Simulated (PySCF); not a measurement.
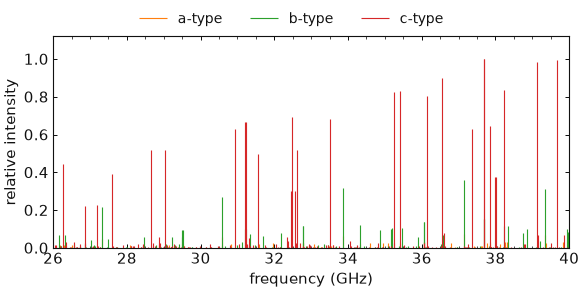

C₃H₁₀O₂Si, SMILES CO[SiH](C)OC. Simulated rotational absorption lines between 26 and 40 GHz at 10 K: rigid rotor with the equilibrium constants and dipole of one optimised conformer (PBE0-D3(BJ)/def2-SVP, PySCF), commonest isotopes; no centrifugal distortion, hyperfine structure, internal rotation or nuclear-spin weights; lines within 1 MHz of each other are summed. Lines of different type are drawn apart.

### What are the rotational constants, and what kind of rotor is it?

Rotational constants A, B, C = 3.238, 2.384, 1.639 GHz; Ray's κ = −0.07, an asymmetric top midway between the limits.

### Assign the strongest lines, as J(Ka,Kc).

| GHz | upper | lower | type | relative intensity |
| --- | --- | --- | --- | --- |
| 37.69 | 6(6,1) | 5(5,1) | c | 1.00 |
| 37.69 | 6(6,0) | 5(5,0) | c | 1.00 |
| 39.67 | 7(5,3) | 6(4,3) | c | 0.99 |
| 39.14 | 7(5,2) | 6(4,2) | c | 0.98 |

Caveats: coarse grid, loose stop and no frequency check, small forces are noise and the end may be a saddle.

The PBE0-D3(BJ)/def2-SVP geometry optimisation behind this (16 atoms in its input) took 38 s of wall time on one thread (processor not recorded).
